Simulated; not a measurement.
# C3H9GaS3: what the fields show

Input

```
crystal:
  periodic: [false, false, false]
  atoms:
    - {symbol: C, position_ang: [1.816153, -0.219448, 2.497251]}
    - {symbol: S, position_ang: [1.978171, -0.601336, 0.724812]}
    - {symbol: Ga, position_ang: [0.000070, 0.001940, 0.000296]}
    - {symbol: S, position_ang: [-0.495023, -0.199625, -2.124847]}
    - {symbol: C, position_ang: [1.058456, -0.897382, -2.767655]}
    - {symbol: S, position_ang: [-1.481608, 0.806185, 1.400128]}
    - {symbol: C, position_ang: [-2.874739, 1.116034, 0.270297]}
    - {symbol: H, position_ang: [1.019712, -0.803510, 2.955722]}
    - {symbol: H, position_ang: [2.764714, -0.489412, 2.960715]}
    - {symbol: H, position_ang: [1.634003, 0.842092, 2.657260]}
    - {symbol: H, position_ang: [1.278503, -1.859903, -2.308478]}
    - {symbol: H, position_ang: [1.892353, -0.214880, -2.610997]}
    - {symbol: H, position_ang: [0.914715, -1.040810, -3.838285]}
    - {symbol: H, position_ang: [-3.681589, 1.525389, 0.877627]}
    - {symbol: H, position_ang: [-2.607149, 1.840838, -0.496985]}
    - {symbol: H, position_ang: [-3.216731, 0.193827, -0.196852]}
basis:
  gaussian: {orbitals: def2-TZVPP}
hamiltonian: {xc: pbe0, dispersion: d4}
output: {orbitals: {seedname: orbitals}}
```

Command:

```sh
dft run in.yaml --threads 2 --pin off --events-out ev --progress --plain --max-ram 32768MiB --backend cuda --devices 0, --max-vram 18GiB
```

Geometry: PBE0-D4/def2-TZVP.

All numbers below come from an electronic-structure code, RKS PBE0-D4/def2-TZVPP.

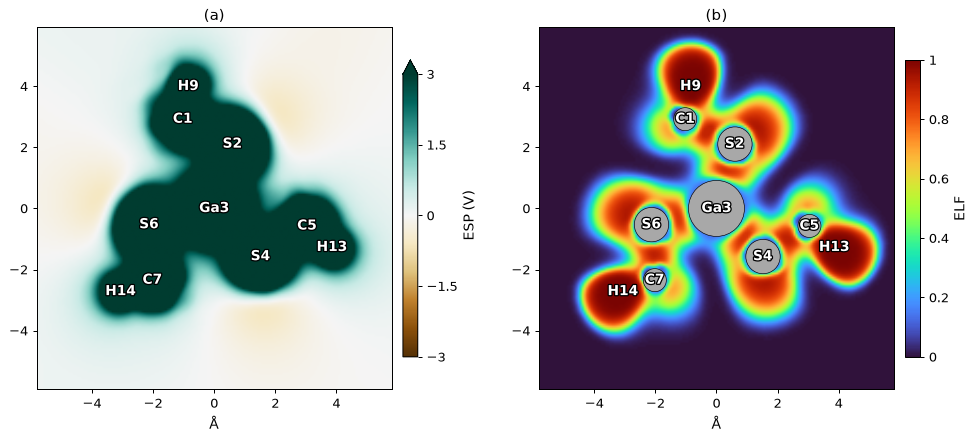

Figure 1. (a) electrostatic potential; (b) electron localisation function on the plane of atoms S2, C1 and H9. Grey discs cover the atomic cores in the ELF map.

Read the bonding off the picture.

Answer. The plane passes through C, S, Ga and H nuclei. C–S (1.82 Å): the ELF peaks at about 0.90 between the atoms, as expected for a covalent bond. Ga–S (2.19 Å): the ELF peaks at about 0.85 in the valence shell of S, 0.9 Å from its nucleus, and is about 0.70 at the midpoint. C–H (1.09 Å): the ELF climbs to about 1 towards the hydrogen, as it does in any bond to H; a covalent bond by its length. The ELF also peaks beside S4, S6 and S2, away from the bonds: lone-pair regions. In this plane, outside the dense part of the molecule, the potential is most negative (−0.6 V) near S2, S4 and S6.

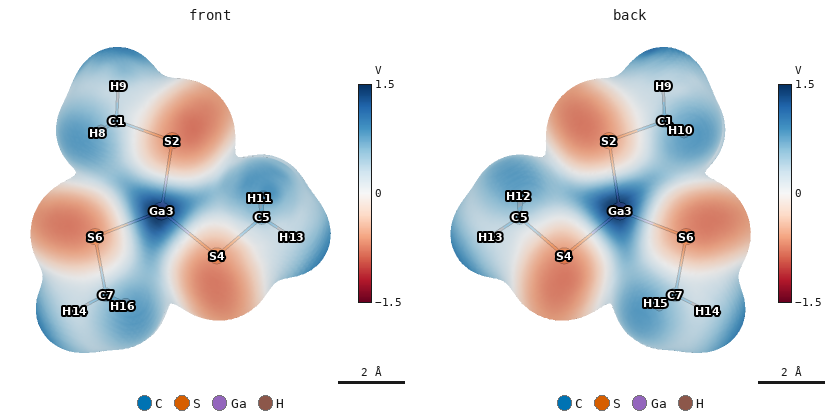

Figure 2. The electrostatic potential painted on the density surface at 0.002 e/bohr³, seen from the front and from behind; the colour scale runs from red (negative) to blue (positive).

Describe the electrostatic potential map.

Answer. The most negative region (about −0.8 V) lies over S2, S4 and S6, the most positive (about +1.4 V) over Ga3.

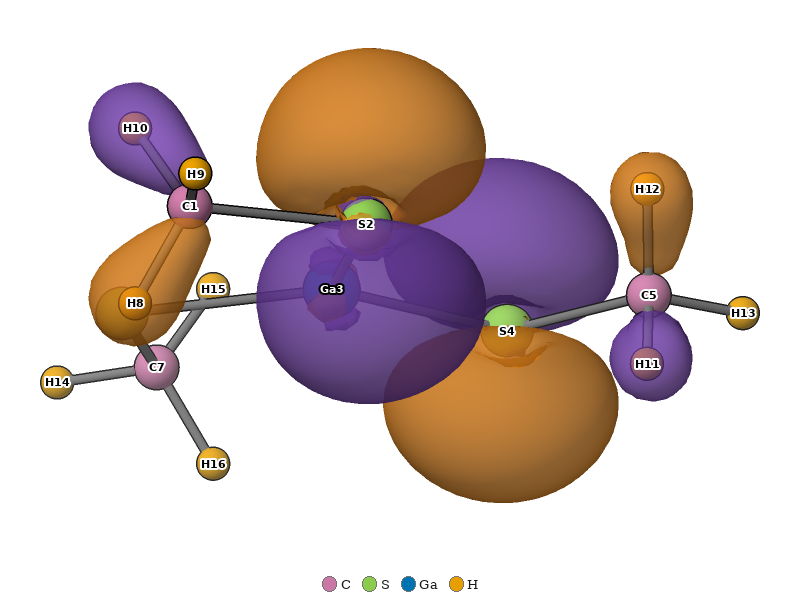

Figure 3. The HOMO at ±0.1 Å⁻³ᐟ² (orange and purple are the two phases), seen from one side.

Where does this orbital lie, and at what energy?

Answer. By Hirshfeld shares it lies mainly on S2 (about 40 %), S4 (about 40 %) and Ga3 (about 5 %); largely a combination of lone pairs on S2 and S4. It is one of a degenerate set, so its orientation is arbitrary. Its energy is −6.90 eV.

Cost: the PBE0-D4/def2-TZVPP single point behind this (16 atoms in its input) took 8.5 s (wall time) on one NVIDIA H100 GPU, with 2 threads of AMD EPYC 7R13. The host and GPU were shared, and the program was a development build.
